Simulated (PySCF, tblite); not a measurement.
# C₃H₇BO₂: bond homolysis, EPR parameters, part 3 of 4

tblite 0.8.0 and PySCF 2.14.0. Atoms count from 0. The steps go on from the part before.

## 18. Optimising the geometry with GFN2-xTB

This step treats C3H6BO2 radical, labelled `OB(O)[C]1CC1` (the label fixes atoms and charge, not where charge and spin sit).

The job: settings as JSON, then the geometry in Å.

```
{"job": {"kind": "relax", "xc": "GFN2-xTB", "basis": "xTB"}, "charge": 0, "multiplicity": 2}
O      1.469500     1.077600     0.180700
B      1.109700    -0.178100    -0.224800
O      2.054200    -1.114800    -0.624400
C     -0.380700    -0.583400    -0.173900
C     -1.443600     0.431800    -0.458300
C     -1.278500    -0.027000     0.923100
H      2.389000     1.304200     0.129200
H      2.959700    -0.792400    -0.634300
H     -1.093300     1.437100    -0.725200
H     -2.330700     0.096300    -1.017800
H     -0.815000     0.660100     1.638800
H     -2.035300    -0.691300     1.361200
```

What it wrote:

```text
step      E/eV     max force
  0    -511.66366    1.842
  1    -511.76250    1.078
  2    -511.78580    0.558
  3    -511.79488    0.252
  4    -511.80202    0.234
  5    -511.80718    0.227
  6    -511.81402    0.259
  7    -511.81941    0.187
  8    -511.82482    0.202
  9    -511.82940    0.181
 10    -511.83357    0.243
 11    -511.83808    0.215
 12    -511.84422    0.285
 13    -511.85256    0.335
 14    -511.86166    0.298
 15    -511.86923    0.222
 16    -511.87587    0.241
 17    -511.88286    0.286
 18    -511.88980    0.277
 19    -511.89527    0.192
 20    -511.89887    0.142
 21    -511.90171    0.133
 22    -511.90506    0.170
 23    -511.90844    0.139
 24    -511.91061    0.086
 25    -511.91147    0.101
 26    -511.91251    0.107
 27    -511.91333    0.072
 28    -511.91464    0.050
 29    -511.91493    0.052
 30    -511.91536    0.052
 31    -511.91557    0.049
 32    -511.91578    0.031
 33    -511.91586    0.018
 34    -511.91588    0.012
 35    -511.91589    0.010
 36    -511.91591    0.008
 37    -511.91800    0.407
 38    -511.92677    0.278
 39    -511.93244    0.077
 40    -511.93281    0.059
 41    -511.93351    0.088
 42    -511.93434    0.115
 43    -511.93500    0.082
 44    -511.93562    0.062
 45    -511.93645    0.086
 46    -511.93778    0.146
 47    -511.93967    0.165
 48    -511.94206    0.178
 49    -511.94525    0.222
 50    -511.95039    0.270
 51    -511.95835    0.445
 52    -511.96960    0.538
 53    -511.97965    0.486
 54    -511.97792    0.441
 55    -511.99730    0.270
 56    -512.00652    0.325
 57    -512.03114    0.627
 58    -512.05073    0.400
 59    -512.07547    0.829
 60    -512.11244    0.400
 61    -512.12787    0.327
 62    -512.13607    0.211
 63    -512.14297    0.223
 64    -512.14926    0.225
 65    -512.15551    0.231
 66    -512.16204    0.245
 67    -512.16807    0.213
 68    -512.17456    0.213
 69    -512.18089    0.236
 70    -512.18759    0.244
 71    -512.19245    0.176
 72    -512.19504    0.105
 73    -512.19651    0.102
 74    -512.19816    0.150
 75    -512.20001    0.126
 76    -512.20198    0.102
 77    -512.20359    0.113
 78    -512.20450    0.107
 79    -512.20552    0.074
 80    -512.20622    0.069
 81    -512.20671    0.050
 82    -512.20708    0.049
 83    -512.20741    0.045
 84    -512.20774    0.048
 85    -512.20813    0.044
 86    -512.20848    0.056
 87    -512.20864    0.043
 88    -512.20876    0.024
 89    -512.20884    0.022
 90    -512.20889    0.014
 91    -512.20892    0.012
 92    -512.20894    0.012
 93    -512.20896    0.015
 94    -512.20898    0.013
 95    -512.20900    0.009
```

Along the way: (not every step is listed)

```tsv
step	energy from step 0 (eV)	largest force (eV/Å)
0	0.0000	1.8418
1	-0.0988	1.0784
2	-0.1221	0.5578
3	-0.1312	0.2522
4	-0.1384	0.2336
5	-0.1435	0.2269
6	-0.1504	0.2587
7	-0.1558	0.1866
8	-0.1612	0.2023
16	-0.2122	0.2412
24	-0.2470	0.0858
32	-0.2521	0.0307
40	-0.2692	0.0587
48	-0.2784	0.1776
56	-0.3429	0.3253
64	-0.4856	0.2253
72	-0.5314	0.1052
80	-0.5426	0.0689
88	-0.5451	0.0236
90	-0.5452	0.0136
91	-0.5453	0.0117
92	-0.5453	0.0122
93	-0.5453	0.0150
94	-0.5453	0.0126
95	-0.5453	0.0094
```

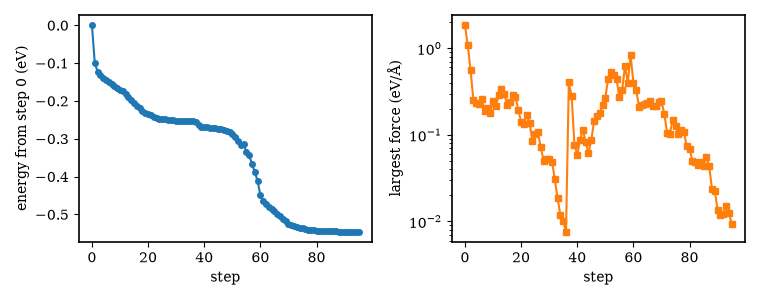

Energy and force, step by step.

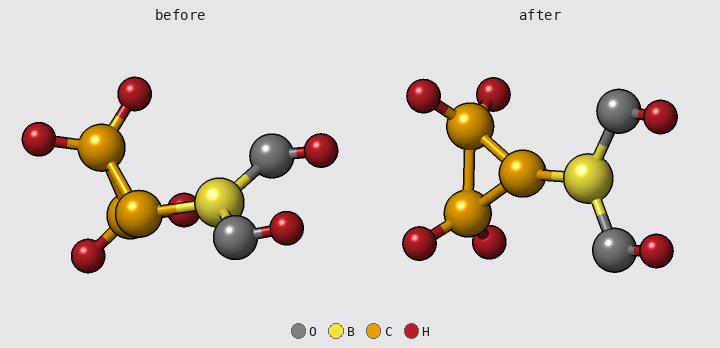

Before and after, at one scale.

Close pairs (by a distance rule), those that changed most:

```tsv
bond	before (Å)	after (Å)	change (Å)
C3–C5	1.523	1.462	-0.061
C4–C5	1.465	1.509	+0.044
B1–C3	1.545	1.506	-0.039
C3–C4	1.497	1.463	-0.035
C4–H9	1.101	1.083	-0.018
B1–O2	1.389	1.372	-0.017
C5–H11	1.098	1.083	-0.015
C4–H8	1.098	1.083	-0.014
```

The final coordinates are the input of the step that follows.

## 19. Harmonic vibrations with GFN2-xTB

The job: settings as JSON, then the geometry in Å.

```
{"job": {"kind": "ir", "xc": "GFN2-xTB", "basis": "xTB"}, "charge": 0, "multiplicity": 2}
O      2.074006     0.360166     0.951203
B      1.263466     0.049084    -0.111031
O      1.750780    -0.346818    -1.330999
C     -0.229145     0.144498     0.067291
C     -1.565906     0.015290    -0.511812
C     -1.375845     0.467929     0.914839
H      3.015715     0.289727     0.795070
H      2.703806    -0.393596    -1.405762
H     -1.882558     0.736795    -1.255338
H     -1.959307    -0.976629    -0.699055
H     -1.561061     1.505279     1.165997
H     -1.638972    -0.209031     1.718420
```

What it wrote:

```text
mode    cm-1     km/mol
  1      85.6      0.01
  2     133.4      5.36
  3     139.1     12.24
  4     359.9     15.95
  5     430.2      2.39
  6     458.2      0.03
  7     467.0     36.53
  8     545.6    344.54
  9     631.5      9.24
 10     737.9      4.36
 11     825.1      0.00
 12     921.7    104.75
 13     925.8    253.35
 14     984.2      0.14
 15    1021.3      3.62
 16    1023.3     13.24
 17    1056.1      2.67
 18    1067.8      6.25
 19    1112.2      0.00
 20    1193.1    470.44
 21    1223.2    171.05
 22    1416.7      1.58
 23    1428.5     28.04
 24    1583.7     55.08
 25    3014.2      0.10
 26    3030.0     22.11
 27    3031.6     48.44
 28    3037.2     34.93
 29    3621.9      2.32
 30    3624.1      7.04
ZPE 234.049  H(298)-E 254.673  G(298)-E 154.120 kJ/mol  S 337.25 J/(mol K)
```

The strongest bands and the atoms that carry them (share of the mass-weighted mode):

```tsv
cm⁻¹	km/mol	atoms
467	36.5	B1 45 %, H6 24 %, H7 20 %
546	344.5	B1 34 %, H6 21 %, H7 21 %, O2 11 %
922	104.8	O0 25 %, O2 24 %, H6 18 %, H7 12 %
926	253.3	H7 47 %, H6 42 %
1193	470.4	B1 72 %, O2 14 %, O0 13 %
1223	171.1	B1 45 %
1584	55.1	C3 57 %, C5 14 %, C4 14 %, B1 13 %
3032	48.4	H9 29 %, H11 27 %, H10 21 %, H8 13 %
```

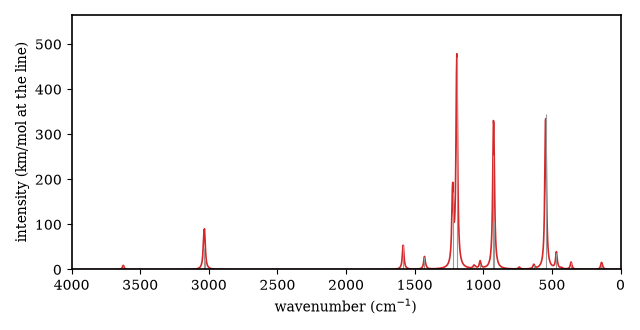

The infrared spectrum from these modes, unscaled. Lines are broadened to a width of 14 cm⁻¹ (Lorentzian).

## 20. Geometry optimisation at PBE0-D3(BJ)/def2-SVP

This step treats C₃H₆BO₂ radical, labelled `OB(O)[C]1CC1` (the label fixes atoms and charge, not where charge and spin sit).

Settings changed since step 19:

```diff
@@ -1,2 +1,2 @@
-{"job": {"kind": "ir", "xc": "GFN2-xTB", "basis": "xTB"}, "charge": 0, "multiplicity": 2}
+{"job": {"xc": "PBE0", "basis": "def2-SVP", "d3": "d3bj", "grid": 1, "kind": "geom"}, "charge": 0, "multiplicity": 2}
 O      2.074006     0.360166     0.951203
```

What it wrote:

```text
step   0  E = -292.70530454  max force = 0.016429
step   1  E = -292.70626744  max force = 0.002337
step   2  E = -292.70628369  max force = 0.000235
step   3  E = -292.70628670  max force = 0.000444
optimisation converged
```

Wall time 48 s (1 thread of Arm Neoverse N1, shared host).

Step by step:

```tsv
step	energy from step 0 (eV)	largest force component (eV/Å)
0	0.0000	0.8448
1	-0.0262	0.1202
2	-0.0266	0.0121
3	-0.0267	0.0228
```

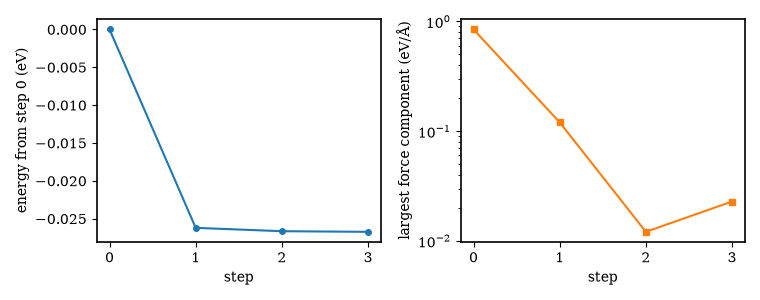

Energy and largest force along the relaxation.

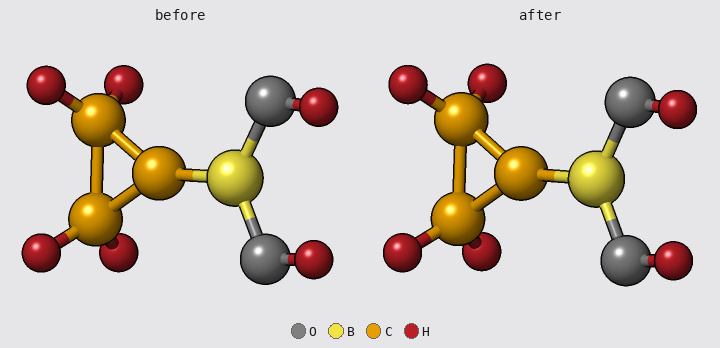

The geometry before (left) and after (right).

Close pairs (by a distance rule), those that changed most:

```tsv
bond	before (Å)	after (Å)	change (Å)
B1–C3	1.506	1.528	+0.022
C5–H11	1.083	1.098	+0.015
C5–H10	1.083	1.098	+0.015
C4–H8	1.083	1.098	+0.015
C4–H9	1.083	1.098	+0.015
C4–C5	1.509	1.517	+0.008
O2–H7	0.957	0.961	+0.004
O0–H6	0.957	0.961	+0.004
```

The end geometry stands in the next job.

```tsv
at the end point	value
point group (found at 0.08 Å tolerance)	C2v
rotational constants (GHz, main isotopes)	6.897, 2.411, 1.830
dipole moment (D)	2.18
⟨S²⟩	0.754
```

## 21. Single point (C3H6BO2 radical, OB(O)[C]1CC1): M06-2X/def2-TZVP

Geometry: PBE0-D3(BJ)/def2-SVP.

The job: settings as JSON, then the geometry in Å.

```
{"job": {"kind": "sp", "xc": "M06-2X", "basis": "def2-TZVP", "grid": 3}, "charge": 0, "multiplicity": 2}
O      2.084228     0.304091     0.954211
B      1.277482     0.026790    -0.118474
O      1.747390    -0.368446    -1.343673
C     -0.233947     0.163999     0.060506
C     -1.572637     0.051597    -0.514021
C     -1.366703     0.496031     0.921526
H      3.025520     0.204768     0.788261
H      2.703626    -0.439278    -1.406713
H     -1.895620     0.795743    -1.253854
H     -1.984555    -0.949057    -0.699606
H     -1.546678     1.548807     1.175736
H     -1.637130    -0.195970     1.729868
```

What it wrote:

```text
coarse grid: 45912 points
cycle   1  E = -293.1244612571  dE =  1.112e+00  |g| = 5.561e-01  |ddm| = 1.886e+00
cycle   2  E = -293.1189535205  dE =  5.508e-03  |g| = 6.223e-01  |ddm| = 8.349e-01
cycle   3  E = -293.2456094239  dE = -1.267e-01  |g| = 3.800e-02  |ddm| = 3.939e-01
cycle   4  E = -293.2463799152  dE = -7.705e-04  |g| = 1.717e-02  |ddm| = 5.278e-02
cycle   5  E = -293.2465596549  dE = -1.797e-04  |g| = 6.296e-03  |ddm| = 2.231e-02
cycle   6  E = -293.2465917730  dE = -3.212e-05  |g| = 2.197e-03  |ddm| = 9.405e-03
cycle   7  E = -293.2465975079  dE = -5.735e-06  |g| = 6.022e-04  |ddm| = 3.895e-03
final grid: 143416 points
cycle   8  E = -293.2477162425  dE = -6.469e-06  |g| = 1.024e-03  |ddm| = 1.430e-02
cycle   9  E = -293.2477163630  dE = -1.205e-07  |g| = 1.031e-03  |ddm| = 1.612e-03
cycle  10  E = -293.2477167394  dE = -3.764e-07  |g| = 1.090e-04  |ddm| = 5.515e-04
cycle  11  E = -293.2477167520  dE = -1.254e-08  |g| = 6.166e-05  |ddm| = 2.506e-04
cycle  12  E = -293.2477167545  dE = -2.509e-09  |g| = 2.093e-05  |ddm| = 7.734e-05
converged SCF energy = -293.2477167545
```

Wall time 76 s (1 thread of Arm Neoverse N1, shared host); peak memory 0.9 GiB.

## 22. Relaxing the molecule with GFN2-xTB

This step treats C₃H₆BO₂ radical, labelled `OB(O)[C@@H]1[CH]C1` (the label fixes atoms and charge, not where charge and spin sit).

The job: settings as JSON, then the geometry in Å.

```
{"job": {"kind": "relax", "xc": "GFN2-xTB", "basis": "xTB"}, "charge": 0, "multiplicity": 2}
O      1.469500     1.077600     0.180700
B      1.109700    -0.178100    -0.224800
O      2.054200    -1.114800    -0.624400
C     -0.380700    -0.583400    -0.173900
C     -1.443600     0.431800    -0.458300
C     -1.278500    -0.027000     0.923100
H      2.389000     1.304200     0.129200
H      2.959700    -0.792400    -0.634300
H     -0.597300    -1.629300    -0.464100
H     -2.330700     0.096300    -1.017800
H     -0.815000     0.660100     1.638800
H     -2.035300    -0.691300     1.361200
```

What it wrote:

```text
step      E/eV     max force
  0    -511.54557    1.835
  1    -511.62763    1.053
  2    -511.65515    0.540
  3    -511.66762    0.464
  4    -511.68017    0.299
  5    -511.68747    0.257
  6    -511.69362    0.187
  7    -511.69827    0.206
  8    -511.70252    0.171
  9    -511.70501    0.112
 10    -511.70615    0.076
 11    -511.70674    0.060
 12    -511.70728    0.059
 13    -511.70781    0.056
 14    -511.70820    0.046
 15    -511.70845    0.044
 16    -511.70865    0.039
 17    -511.70881    0.028
 18    -511.70891    0.022
 19    -511.70895    0.020
 20    -511.70899    0.022
 21    -511.70904    0.026
 22    -511.70909    0.019
 23    -511.70913    0.015
 24    -511.70916    0.014
 25    -511.70919    0.020
 26    -511.70924    0.028
 27    -511.70930    0.026
 28    -511.70936    0.023
 29    -511.70941    0.020
 30    -511.70947    0.023
 31    -511.70958    0.032
 32    -511.70976    0.041
 33    -511.70997    0.041
 34    -511.71012    0.035
 35    -511.71022    0.026
 36    -511.71031    0.028
 37    -511.71043    0.033
 38    -511.71055    0.028
 39    -511.71064    0.020
 40    -511.71068    0.014
 41    -511.71072    0.015
 42    -511.71076    0.016
 43    -511.71080    0.019
 44    -511.71084    0.021
 45    -511.71088    0.019
 46    -511.71093    0.018
 47    -511.71098    0.019
 48    -511.71103    0.020
 49    -511.71108    0.017
 50    -511.71113    0.022
 51    -511.71117    0.021
 52    -511.71122    0.018
 53    -511.71127    0.018
 54    -511.71131    0.019
 55    -511.71135    0.018
 56    -511.71139    0.019
 57    -511.71143    0.021
 58    -511.71148    0.019
 59    -511.71151    0.020
 60    -511.71154    0.012
 61    -511.71155    0.009
```

Step by step: (not every step is listed)

```tsv
step	energy from step 0 (eV)	largest force (eV/Å)
0	0.0000	1.8353
1	-0.0821	1.0527
2	-0.1096	0.5399
3	-0.1221	0.4641
4	-0.1346	0.2989
5	-0.1419	0.2570
6	-0.1481	0.1875
7	-0.1527	0.2061
8	-0.1569	0.1707
12	-0.1617	0.0594
16	-0.1631	0.0386
20	-0.1634	0.0217
24	-0.1636	0.0136
28	-0.1638	0.0229
32	-0.1642	0.0407
36	-0.1647	0.0284
40	-0.1651	0.0140
44	-0.1653	0.0215
48	-0.1655	0.0197
52	-0.1657	0.0181
56	-0.1658	0.0194
57	-0.1659	0.0211
58	-0.1659	0.0193
59	-0.1659	0.0199
60	-0.1660	0.0124
61	-0.1660	0.0091
```

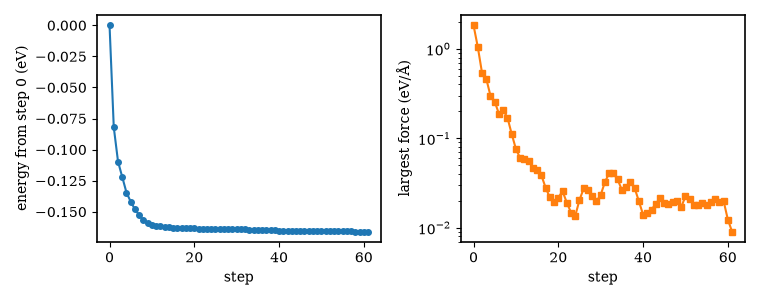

Energy and largest force along the relaxation.

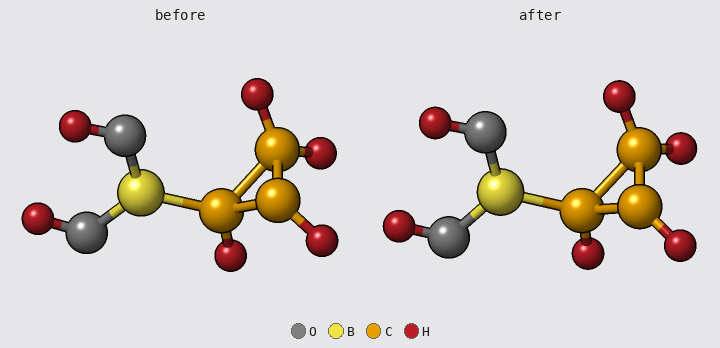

The geometry before (left) and after (right).

Distances of close pairs at the start and the end, largest changes first:

```tsv
bond	before (Å)	after (Å)	change (Å)
C4–H9	1.101	1.069	-0.032
B1–O2	1.389	1.358	-0.031
B1–C3	1.545	1.575	+0.029
C3–C4	1.497	1.472	-0.025
C3–H8	1.107	1.090	-0.017
C5–H10	1.095	1.081	-0.014
O0–B1	1.368	1.355	-0.013
C5–H11	1.098	1.086	-0.012
```

The final coordinates are the input of the step that follows.

## 23. Vibrational analysis with GFN2-xTB

The job: settings as JSON, then the geometry in Å.

```
{"job": {"kind": "ir", "xc": "GFN2-xTB", "basis": "xTB"}, "charge": 0, "multiplicity": 2}
O      1.484789     1.033606     0.302899
B      1.130081    -0.177587    -0.190651
O      2.012764    -1.051014    -0.739603
C     -0.378523    -0.623760    -0.125870
C     -1.474858     0.291213    -0.481498
C     -1.303388    -0.006766     0.929812
H      2.407789     1.279799     0.234641
H      2.930018    -0.776967    -0.784551
H     -0.530939    -1.672733    -0.377794
H     -2.302986     0.149598    -1.143119
H     -0.851233     0.742807     1.563869
H     -2.022497    -0.634492     1.447222
```

What it wrote:

```text
mode    cm-1     km/mol
  1      55.1      0.70
  2     169.9      5.06
  3     187.2     12.79
  4     354.3     12.26
  5     456.3     17.19
  6     508.3      3.92
  7     527.5     24.06
  8     591.9    379.14
  9     636.1      4.07
 10     704.1      5.68
 11     840.1      2.91
 12     894.9     12.03
 13     917.6    243.92
 14     948.4     51.22
 15     976.5     23.84
 16    1012.7      1.71
 17    1033.6     22.63
 18    1069.4     21.96
 19    1088.9     15.92
 20    1179.8     76.57
 21    1257.7    219.54
 22    1274.0    430.11
 23    1384.0     47.12
 24    1451.8     19.09
 25    2956.3     45.81
 26    2991.2     52.11
 27    3061.2     16.13
 28    3140.8     48.51
 29    3596.8      3.07
 30    3606.1      2.91
ZPE 232.509  H(298)-E 252.682  G(298)-E 151.860 kJ/mol  S 338.16 J/(mol K)
```

The strongest bands and the atoms that carry them (share of the mass-weighted mode):

```tsv
cm⁻¹	km/mol	atoms
592	379.1	B1 29 %, H7 23 %, H6 18 %, O2 10 %
918	243.9	H6 49 %, H7 35 %
948	51.2	H7 27 %, O2 19 %, O0 18 %
1180	76.6	H8 53 %, B1 18 %
1258	219.5	B1 50 %
1274	430.1	B1 63 %, H8 16 %, O0 13 %
2991	52.1	H11 92 %
3141	48.5	H9 92 %
```

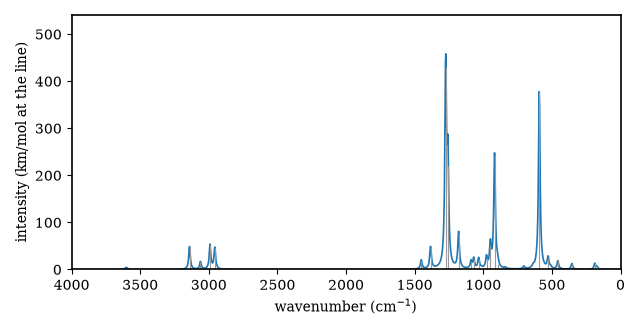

The infrared spectrum from these modes, unscaled. Lines are broadened to a width of 14 cm⁻¹ (Lorentzian).

## 24. Optimising the geometry at PBE0-D3(BJ)/def2-SVP

This step treats C₃H₆BO₂ radical, labelled `OB(O)[C@@H]1[CH]C1` (the label fixes atoms and charge, not where charge and spin sit).

Settings changed since step 23:

```diff
@@ -1,2 +1,2 @@
-{"job": {"kind": "ir", "xc": "GFN2-xTB", "basis": "xTB"}, "charge": 0, "multiplicity": 2}
+{"job": {"xc": "PBE0", "basis": "def2-SVP", "d3": "d3bj", "grid": 1, "kind": "geom"}, "charge": 0, "multiplicity": 2}
 O      1.484789     1.033606     0.302899
```

What it wrote:

```text
step   0  E = -292.69401203  max force = 0.012322
step   1  E = -292.69512579  max force = 0.002205
step   2  E = -292.69516909  max force = 0.000460
step   3  E = -292.69517780  max force = 0.001112
step   4  E = -292.69518694  max force = 0.000328
optimisation converged
```

Run time: 61 s. Hardware: 1 thread of Arm Neoverse N1, shared host.

Along the way:

```tsv
step	energy from step 0 (eV)	largest force component (eV/Å)
0	0.0000	0.6336
1	-0.0303	0.1134
2	-0.0315	0.0237
3	-0.0317	0.0572
4	-0.0320	0.0169
```

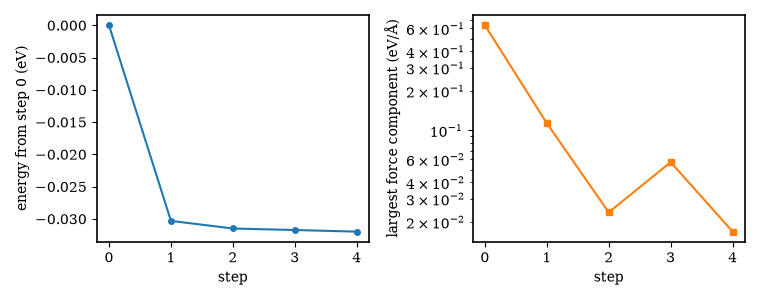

Energy and largest force along the relaxation.

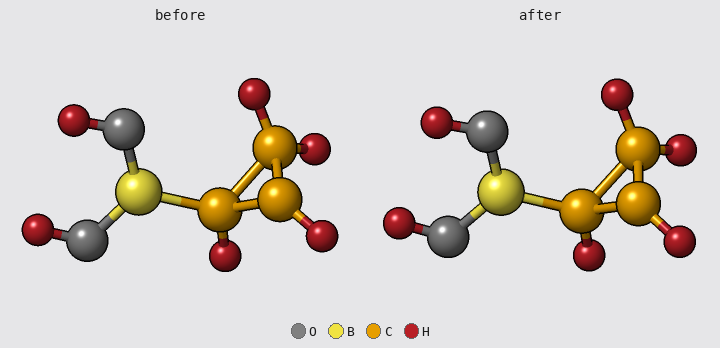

Before and after, at one scale.

Distances of close pairs at the start and the end, largest changes first:

```tsv
bond	before (Å)	after (Å)	change (Å)
C4–H9	1.069	1.091	+0.021
C5–H10	1.081	1.097	+0.016
C5–H11	1.086	1.097	+0.011
B1–C3	1.575	1.564	-0.011
O0–B1	1.355	1.366	+0.010
C3–H8	1.090	1.098	+0.009
B1–O2	1.358	1.366	+0.008
C3–C5	1.533	1.539	+0.006
```

The final coordinates are the input of the step that follows.

```tsv
at the end point	value
point group (found at 0.08 Å tolerance)	C1
rotational constants (GHz, main isotopes)	7.065, 2.567, 2.156
dipole moment (D)	2.34
⟨S²⟩	0.754
```

## 25. Single point (C₃H₆BO₂ radical, OB(O)[C@@H]1[CH]C1): M06-2X/def2-TZVP

Geometry: PBE0-D3(BJ)/def2-SVP.

The job: settings as JSON, then the geometry in Å.

```
{"job": {"kind": "sp", "xc": "M06-2X", "basis": "def2-TZVP", "grid": 3}, "charge": 0, "multiplicity": 2}
O      1.455850     1.034709     0.266929
B      1.127739    -0.225900    -0.143068
O      2.042061    -1.148283    -0.565036
C     -0.377210    -0.649393    -0.120929
C     -1.415805     0.295756    -0.572130
C     -1.322912     0.065914     0.859881
H      2.389528     1.255873     0.217983
H      2.956028    -0.849437    -0.563250
H     -0.563861    -1.714394    -0.314354
H     -2.231195     0.175217    -1.286162
H     -0.867972     0.838061     1.492110
H     -2.099848    -0.525755     1.359823
```

What it wrote:

```text
coarse grid: 45912 points
cycle   1  E = -293.1144049319  dE =  1.114e+00  |g| = 5.542e-01  |ddm| = 1.854e+00
cycle   2  E = -293.1127479834  dE =  1.657e-03  |g| = 6.130e-01  |ddm| = 7.177e-01
cycle   3  E = -293.2360896555  dE = -1.233e-01  |g| = 3.777e-02  |ddm| = 3.636e-01
cycle   4  E = -293.2370606326  dE = -9.710e-04  |g| = 1.796e-02  |ddm| = 6.290e-02
cycle   5  E = -293.2373020306  dE = -2.414e-04  |g| = 7.674e-03  |ddm| = 2.464e-02
cycle   6  E = -293.2373636262  dE = -6.160e-05  |g| = 2.986e-03  |ddm| = 1.329e-02
cycle   7  E = -293.2373768360  dE = -1.321e-05  |g| = 8.882e-04  |ddm| = 8.204e-03
cycle   8  E = -293.2373777121  dE = -8.762e-07  |g| = 4.345e-04  |ddm| = 1.665e-03
final grid: 143416 points
cycle   9  E = -293.2381831619  dE = -6.135e-06  |g| = 1.022e-03  |ddm| = 1.155e-02
cycle  10  E = -293.2381832750  dE = -1.131e-07  |g| = 9.584e-04  |ddm| = 1.670e-03
cycle  11  E = -293.2381836598  dE = -3.848e-07  |g| = 1.216e-04  |ddm| = 6.543e-04
cycle  12  E = -293.2381836668  dE = -7.058e-09  |g| = 8.406e-05  |ddm| = 1.943e-04
converged SCF energy = -293.2381836668
```

Run time: 73 s. Hardware: 1 thread of Arm Neoverse N1, shared host; peak memory 0.9 GiB.

(Part 3 of 4 ends here.)
